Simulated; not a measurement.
# H₂ on a two-dimensional sheet of Ge of the honeycomb type: a line through a two-coordinate scan, part 2 of 2

One line of a two-coordinate grid on H₂ on a two-dimensional sheet of Ge of the honeycomb type (8 atoms of substrate and one adsorbate in a 2 × 2 cell): height of the H2 axis above the plane of Ge1 is varied, at distance H9-H10 = 0.650 Å.

DFT PBE+D3(BJ), scalar-relativistic, plane waves, PAW. The steps go on from the part before.

## (7) Point (0.650 Å, 2.60 Å)

Contents of input.yaml:

```yaml
crystal:
  lattice:
    - [8.045379068, 0.0, 0.0]
    - [-4.022689534, 6.967502656, 0.0]
    - [0.0, 0.0, 18.6842610241]
  atoms:
    - { symbol: Ge, position: [0.1666666667, 0.3333333333, 0.2507062505] }
    - { symbol: Ge, position: [0.1666666667, 0.8333333333, 0.2507062505] }
    - { symbol: Ge, position: [0.6666666667, 0.3333333333, 0.2507062505] }
    - { symbol: Ge, position: [0.6666666667, 0.8333333333, 0.2507062505] }
    - { symbol: Ge, position: [0.3333333333, 0.1666666667, 0.2140839284] }
    - { symbol: Ge, position: [0.3333333333, 0.6666666667, 0.2140839284] }
    - { symbol: Ge, position: [0.8333333333, 0.1666666667, 0.2140839284] }
    - { symbol: Ge, position: [0.8333333333, 0.6666666667, 0.2140839284] }
    - { symbol: H, position: [0.7266774398, 0.7733225602, 0.389860804] }
    - { symbol: H, position: [0.7733225602, 0.7266774398, 0.389860804] }
basis:
  ecutwfc: 420
kpoints:
  mp_grid: { grid: [6, 6, 1] }
hamiltonian:
  xc: pbe
  pseudopotentials: { kind: paw, paw: { folder: soft_1 } }
  dispersion: d3bj
scf:
  occupations: { method: gaussian, width: 0.1 }
output:
  forces: true
  eigenvalues: true
  write_density: true
  write_potential: true
  elf: true
  volumetric_format: npy
efield:
  axis: 3
  dipole_correction: true
  ramp_width: 0.04
```

The run is started by

```bash
> dft run input.yaml --threads 2 --pin off --max-ram 6144MiB --backend cpu --events-out ev --progress --plain --runs-dir out
```

Standard output:

```text
[... 33 lines left out ...]
SCF 1 converged in 8 iterations: F = -34388.809940 eV  dr2 = 8.49e-8
WARN: The output density's exchange-correlation potential varies sharply where the density is thin. Do not read a vacuum level from v_tot or v_xc, or from such a field of the output density. On a cell that repeats whose density bears no net charge and no dipole along the vacuum's axis use v_es (v_loc + v_h of the components); under efield.dipole_correction with no amplitude use v_es + v_field, which holds any external_charges[].barrier, or the levels of the report's work_function block, which leave it out; under a non-zero efield.amplitude the vacuum is tilted and has no level; on a cell that repeats and bears such a dipole with no correction it is tilted too, and efield.dipole_correction with no amplitude gives each side of its ramp a level where efield: is served; in a cell that repeats whose density bears a net charge (total_charge, or a fill off its count) it is curved and has none; of a slab under crystal.periodic whose density bears no net charge use v_es, which has a level on each side, short of where the two are joined; of another it falls or rises all the way out and has none; of a slab beside external_charges read slab_vacuum_level instead, which it has where they leave it neutral. The grid or the basis barely resolves most such structure, and the values can differ between equally converged runs; as a rule a tighter scf.convergence.dr2_threshold does not remove it. Where the density itself ripples (under the LDA too) a higher basis.ecutwfc lessens it. The files hold the spikes' plane waves up to the density's cutoff. Files: v_tot_of_output_density and the like, and their columns of v_z.tsv (output.write_potential); v_xc_of_output_density and the like, and their columns of v_comp_z.tsv (output.write_potential_components). Measured: with its Gaussian average of σ = 0.25 Å subtracted twice, the exchange-correlation potential is over 0.1 eV at 202 of the grid points where the equally averaged density (valence and model cores) is under 1e-3 e/Å³, and 0.341 eV at the most among them, at an averaged density of 9.0e-4 e/Å³. The input density's (outcome.potential() and, of a run that writes arrays, v_tot and v_xc) is over 0.1 eV, so measured, at 202 points of its own thin density, 0.341 eV at the most. See output.write_potential in the manual, Limitations
SCF converged after 8 iterations
Free energy (F): -34388.809940 eV
Harris-Foulkes:  -34388.809940 eV  (|F-HF|=6.06e-8)
Internal energy: -34388.804018 eV  (E = F + TS)
E sigma→0 (E₀):  -34388.806979 eV
Entropy (-TS):   -0.005922 eV (-0.592 meV/atom)
Fermi energy:    -2.207157 eV
Dipole field:    D = 0.004483 V/Å  (p = 0.025950 e·Å, saw-weighted, corrected)
Work function:   Φ+ = 4.4000 eV   Φ− = 4.4837 eV
Levels:          The Fermi level and band energies are counted from a zero that moves with the ramp; work functions are not
--- Per-component energies (eV) ---
  E_band       = -2371.342325
  E_kinetic    = 761.566401
  E_local      = -68076.711569  (includes V_loc(G=0)·N_el)
  E_nonlocal   = 1729.681076
  E_hartree    = 33027.347564
  E_xc         = -586.667298
  E_vxc        = -536.561095  (∫ρ·V_xc dr)
  E_paw        = -16091.730364  (= ΣΔE_a)
  E_vpaw       = -2304.645670  (= ΣTr[D̂ρ^β])
  E_aug_tail   = -0.002477  (compensation charges beyond the density's cutoff)
  E_efield     = 0.000058  (sawtooth field / dipole correction)
  E_vefield    = 0.638171  (∫n·V_field dr)
  E_ewald      = 14849.017577
  E_disp       = -1.304988  (pairwise vdW)
  E_smearing   = -0.005922  (= −TS)
  E_closure    = 0.000000  (closes the sum)
  Σ components = -34388.809940   (vs F -34388.809940, Δ=0.00e0)
--- Forces (eV/Å), atoms counted from 1 ---
  atom   1  Ge    -0.00859201     0.00496060     0.01692724
  atom   2  Ge    -0.03532213    -0.01271608     0.00529436
  atom   3  Ge    -0.00664862     0.03694790     0.00529436
  atom   4  Ge    -0.06837923     0.03947877    -0.20731794
  atom   5  Ge     0.00655263    -0.00378316     0.00590954
  atom   6  Ge     0.01756360    -0.00006920    -0.01295777
  atom   7  Ge     0.00884173    -0.01517593    -0.01295777
  atom   8  Ge     0.04353273    -0.02513363    -0.10734377
  atom   9  H     -4.16694871     2.40578896     0.16626377
  atom  10  H      4.20941469    -2.43030670     0.14106964
  max |Σ_I F_I| component: 1.82e-4 eV/Å
--- Band table (eV; the first three rows and the last of 13) ---
  k-point 0: bands = ["-26.7333", "-26.7299", "-26.7260", "-26.7218", "-26.7208", "-26.7197", "-26.7113", "-26.7081", "-26.7063", "-26.7024", "-26.7013", "-26.6580", "-26.6560", "-26.6514", "-26.6257", "-26.6250", "-26.6188", "-26.6154", "-26.6132", "-26.6117", "-26.5826", "-26.5381", "-26.5368", "-26.5336", "-26.5280", "-26.5245", "-26.5217", "-26.5032", "-26.5009", "-26.4980", "-26.4688", "-26.4662", "-26.4360", "-26.4328", "-26.4195", "-26.4177", "-26.4171", "-26.3790", "-26.3746", "-26.3719", "-13.5193", "-11.4825", "-11.4570", "-11.4552", "-9.6710", "-9.6133", "-9.6132", "-8.8810", "-5.6836", "-4.2012", "-4.1971", "-4.1956", "-3.3934", "-3.3771", "-3.3156", "-2.6487", "-2.6478", "-1.6216", "-1.5448", "-1.5341", "-1.4856", "-0.5470", "-0.5468", "-0.5306", "0.2185", "1.6936", "1.6966", "1.9870", "2.2173"]
  k-point 1: bands = ["-26.7383", "-26.7333", "-26.7276", "-26.7239", "-26.7201", "-26.7175", "-26.7114", "-26.7094", "-26.7069", "-26.7040", "-26.6975", "-26.6633", "-26.6532", "-26.6420", "-26.6253", "-26.6242", "-26.6176", "-26.6129", "-26.6095", "-26.6053", "-26.5783", "-26.5390", "-26.5369", "-26.5334", "-26.5287", "-26.5240", "-26.5220", "-26.5071", "-26.5030", "-26.4989", "-26.4774", "-26.4748", "-26.4322", "-26.4288", "-26.4271", "-26.4232", "-26.4161", "-26.3784", "-26.3688", "-26.3656", "-13.4428", "-11.7892", "-11.5047", "-11.4893", "-9.5745", "-9.5136", "-9.1735", "-8.8613", "-5.7413", "-4.6050", "-4.6001", "-4.1246", "-3.5782", "-3.5053", "-3.2912", "-3.2361", "-2.8089", "-1.4751", "-1.4280", "-1.2992", "-0.7529", "-0.4129", "-0.0169", "-0.0116", "0.2451", "1.5974", "1.9860", "2.0561", "2.2919"]
  k-point 2: bands = ["-26.7451", "-26.7406", "-26.7271", "-26.7257", "-26.7211", "-26.7173", "-26.7162", "-26.7123", "-26.7062", "-26.7021", "-26.6902", "-26.6715", "-26.6440", "-26.6305", "-26.6269", "-26.6251", "-26.6180", "-26.6123", "-26.5918", "-26.5859", "-26.5665", "-26.5447", "-26.5393", "-26.5368", "-26.5321", "-26.5246", "-26.5179", "-26.5141", "-26.5056", "-26.5008", "-26.4927", "-26.4901", "-26.4447", "-26.4437", "-26.4206", "-26.4134", "-26.4098", "-26.3849", "-26.3584", "-26.3559", "-13.2149", "-12.3442", "-11.5663", "-11.5509", "-9.3895", "-9.3062", "-8.8699", "-8.1934", "-6.1490", "-5.1891", "-5.1846", "-4.2712", "-3.9834", "-3.9105", "-3.2588", "-3.1992", "-3.1768", "-1.2923", "-1.2547", "-0.8504", "-0.1739", "-0.0800", "0.2774", "1.2086", "1.2172", "1.8680", "2.2275", "2.4408", "2.5328"]
  k-point 12: bands = ["-26.7447", "-26.7447", "-26.7278", "-26.7252", "-26.7226", "-26.7199", "-26.7191", "-26.7151", "-26.7024", "-26.7003", "-26.6837", "-26.6807", "-26.6370", "-26.6288", "-26.6279", "-26.6214", "-26.6205", "-26.6151", "-26.5740", "-26.5724", "-26.5533", "-26.5494", "-26.5488", "-26.5464", "-26.5292", "-26.5285", "-26.5126", "-26.5100", "-26.5077", "-26.5062", "-26.5017", "-26.5002", "-26.4513", "-26.4509", "-26.4147", "-26.4134", "-26.4010", "-26.3922", "-26.3529", "-26.3529", "-12.8488", "-12.8339", "-11.6000", "-11.5804", "-9.2297", "-9.1955", "-8.9170", "-7.1158", "-7.0897", "-5.4402", "-5.4358", "-4.3530", "-4.2766", "-3.5856", "-3.5751", "-3.2499", "-3.1769", "-1.2032", "-1.1761", "-0.4140", "-0.3926", "0.1381", "0.2628", "2.0987", "2.2847", "2.3223", "2.3739", "2.6497", "2.6524"]
```

Wall time 24 s (2 threads of Intel Xeon 6975P-C (Granite Rapids), shared host); peak memory 1.6 GiB.

Read from this run: work function 4.40 eV (top face), 4.48 eV (bottom face); gap on the mesh 0.05 eV, too small against the smearing to count; dipole along +c 0.026 e·Å per cell.

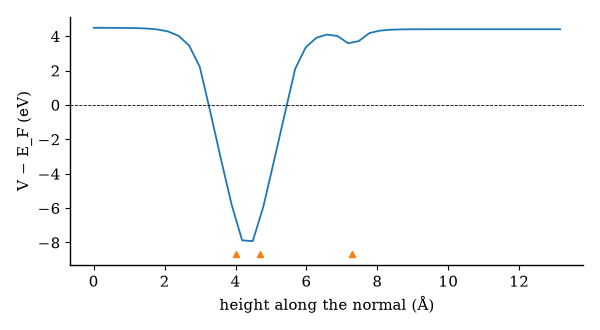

Plane-averaged electrostatic potential energy of an electron across the slab, counted from the Fermi level; triangles mark the atomic planes. The flat parts are the vacuum levels.

Axes a, b and c in the maps are those of this run's conventional cell (a, b, c = 13.935, 8.045, 18.684 Å).

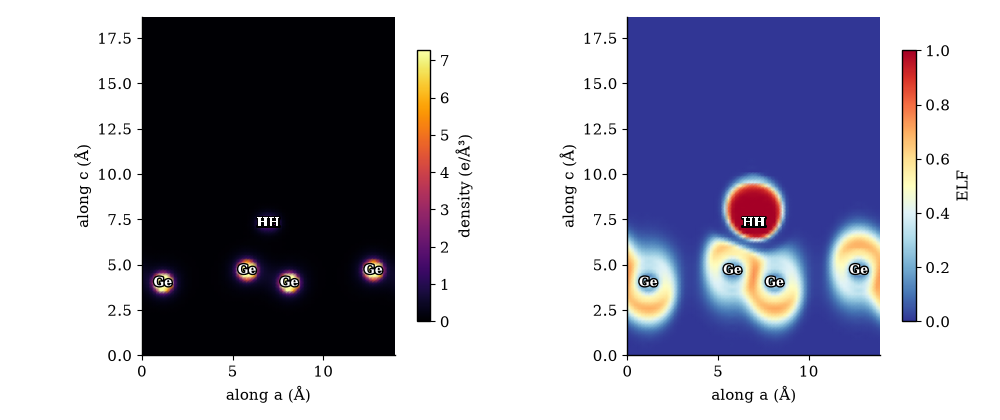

Density (left) and ELF (right) in a lattice plane of the grid's cell (edges 13.94 and 18.68 Å, at 0.250 of the third edge), which holds Ge and H. Only atoms in the plane are labelled; the density scale stops at 7.26 e/Å³. Both are smooth fields of the valence electrons: close to the nuclei they are not physical.

The highest ELF values outside the cores: 1.00 beside H, off the lines to its neighbours, 1.2 Å from H; 1.00 outside the outer layer, 1.2 Å from H; 1.00 at H.

## (8) The run at (0.650 Å, 3.00 Å)

Edit input.yaml of step 7 so:

```diff
@@ -14,4 +14,4 @@
     - { symbol: Ge, position: [0.8333333333, 0.6666666667, 0.2140839284] }
-    - { symbol: H, position: [0.7266774398, 0.7733225602, 0.389860804] }
-    - { symbol: H, position: [0.7733225602, 0.7266774398, 0.389860804] }
+    - { symbol: H, position: [0.7266774398, 0.7733225602, 0.4112691968] }
+    - { symbol: H, position: [0.7733225602, 0.7266774398, 0.4112691968] }
 basis:
@@ -29,6 +29,2 @@
   eigenvalues: true
-  write_density: true
-  write_potential: true
-  elf: true
-  volumetric_format: npy
 efield:
```

The run is started by

```bash
> dft run input.yaml --threads 2 --pin off --max-ram 6144MiB --backend cpu --events-out ev --progress --plain --runs-dir out
```

Standard output, cut to the lines that bear on the results:

```text
Warning: RAYON_NUM_THREADS=2 ignored (pool sized by the plan → 2); use --threads N
[...]
Pseudopotentials: kind: paw
Pseudopotential: Ge, paw, valence charge 14, recommended cutoff 420 eV (normal), <dir>
Pseudopotential: H, paw, valence charge 1, recommended cutoff 420 eV (normal), <dir>
Functional definition: PBE
[...]
Crystal: 10 atoms, lattice volume = 1047.369 Å³
Basis set: ecut = 420 eV, 20493 PW (Γ), exchange–correlation on 108×108×250 points (8 copies of the dense FFT grid, shifted against one another)
Bands: 69, of which v1, the nominal top of the filled ones, is band 57 counted from 1 (56 counted from 0)
Symmetry: 2 space group operations
Space group: Cm (ITA 8), of the structure as read, at distance tolerance 1.0e-4 Å
k-points: 13 of 36 (time reversal used)
[...]
SCF converged after 8 iterations
Free energy (F): -34388.880416 eV
[...]
E sigma→0 (E₀):  -34388.877306 eV
Entropy (-TS):   -0.006220 eV (-0.622 meV/atom)
Fermi energy:    -2.221968 eV
Dipole field:    D = 0.001906 V/Å  (p = 0.011033 e·Å, saw-weighted, corrected)
Work function:   Φ+ = 4.4378 eV   Φ− = 4.4735 eV
Levels:          The Fermi level and band energies are counted from a zero that moves with the ramp; work functions are not
[...]
--- Forces (eV/Å), atoms counted from 1 ---
  atom   1  Ge    -0.00337742     0.00194995     0.00950601
  atom   2  Ge    -0.01735124    -0.00700831     0.00570098
  atom   3  Ge    -0.00260625     0.01853077     0.00570098
  atom   4  Ge    -0.01527414     0.00881853    -0.06220537
  atom   5  Ge     0.00287957    -0.00166252     0.00385946
  atom   6  Ge     0.00899255     0.00172653    -0.00402006
  atom   7  Ge     0.00300106    -0.00865104    -0.00402006
  atom   8  Ge     0.01131497    -0.00653270    -0.03532985
[...]
--- Band table (eV; the first three rows and the last of 13) ---
[...]
```

Wall time 17 s (2 threads of Intel Xeon 6975P-C (Granite Rapids), shared host); peak memory 1.6 GiB.

This gives work function 4.44 eV (top face), 4.47 eV (bottom face); gap on the mesh 18 meV, too small against the smearing to count; dipole along +c 0.011 e·Å per cell.

## (9) The run at (0.650 Å, 3.60 Å)

Edit input.yaml of step 8 so:

```diff
@@ -14,4 +14,4 @@
     - { symbol: Ge, position: [0.8333333333, 0.6666666667, 0.2140839284] }
-    - { symbol: H, position: [0.7266774398, 0.7733225602, 0.4112691968] }
-    - { symbol: H, position: [0.7733225602, 0.7266774398, 0.4112691968] }
+    - { symbol: H, position: [0.7266774398, 0.7733225602, 0.4433817861] }
+    - { symbol: H, position: [0.7733225602, 0.7266774398, 0.4433817861] }
 basis:
```

The run is started by

```bash
> dft run input.yaml --threads 2 --pin off --max-ram 6144MiB --backend cpu --events-out ev --progress --plain --runs-dir out
```

Standard output, cut to the lines that bear on the results:

```text
[...]
SCF converged after 8 iterations
Free energy (F): -34388.892472 eV
[...]
E sigma→0 (E₀):  -34388.889339 eV
Entropy (-TS):   -0.006266 eV (-0.627 meV/atom)
Fermi energy:    -2.231056 eV
Dipole field:    D = 0.000306 V/Å  (p = 0.001770 e·Å, saw-weighted, corrected)
Work function:   Φ+ = 4.4614 eV   Φ− = 4.4671 eV
Levels:          The Fermi level and band energies are counted from a zero that moves with the ramp; work functions are not
[...]
--- Forces (eV/Å), atoms counted from 1 ---
  atom   1  Ge    -0.00045769     0.00026425     0.00567720
  atom   2  Ge    -0.00603434    -0.00224958     0.00572832
  atom   3  Ge    -0.00106898     0.00635068     0.00572832
  atom   4  Ge     0.00196263    -0.00113313     0.00237706
  atom   5  Ge     0.00069835    -0.00040319     0.00065657
  atom   6  Ge     0.00274397     0.00090401    -0.00119526
  atom   7  Ge     0.00058909    -0.00282836    -0.00119526
  atom   8  Ge     0.00067825    -0.00039159    -0.00446741
[...]
--- Band table (eV; the first three rows and the last of 13) ---
[...]
```

Wall time 17 s (2 threads of Intel Xeon 6975P-C (Granite Rapids), shared host); peak memory 1.6 GiB.

This gives work function 4.46 eV; gap on the mesh 4 meV, too small against the smearing to count.

## (10) The line in numbers

This closing draws on all 2 parts.

```
height of the H2 axis above the plane of Ge1 (Å)  step  energy (eV)  slope (eV per Å)
                                            0.77     3         7.37             −16.0
                                            1.09     4         3.80              −7.4
                                            1.41     –         2.04              −4.1
                                            1.73     5         1.01              −2.4
                                            2.05     6         0.45              −1.2
                                            2.60     7         0.08              −0.3
                                            3.00     8        0.012              −0.1
                                            3.60     9         0.00               0.0
```

Energies count from the lowest point of the line. Rows without a step come from runs not printed here or follow by symmetry. Slopes come from the forces (and the stress, where the cell changes), not from differences of energies.

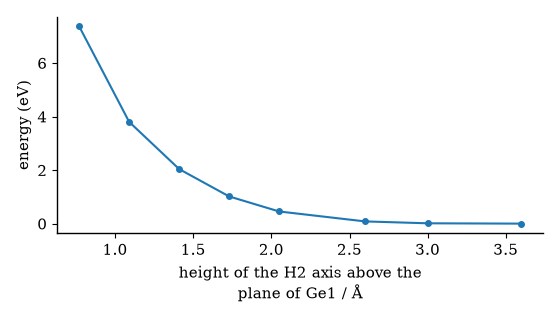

Energy along the line.

The lowest point computed is at the end of the line, 3.60 Å, but the slope there points inward, so the minimum lies between it and the next point. The highest point computed, at 0.77 Å, lies 7.37 eV above the lowest. This is one cut through a surface in two coordinates; the map's lowest point lies off it. The gap on the mesh closes on part of the grid. The runs have no spin polarisation; an open-shell atom or a torn bond's fragment regains its moment more than about 2.3 Å from its partners, so points where that holds lie too high, by up to some tenths of an eV; an intact closed-shell molecule is not affected. Where forces pass 15 eV/Å atoms stand far too close, the PAW spheres overlap strongly and those numbers are rough.
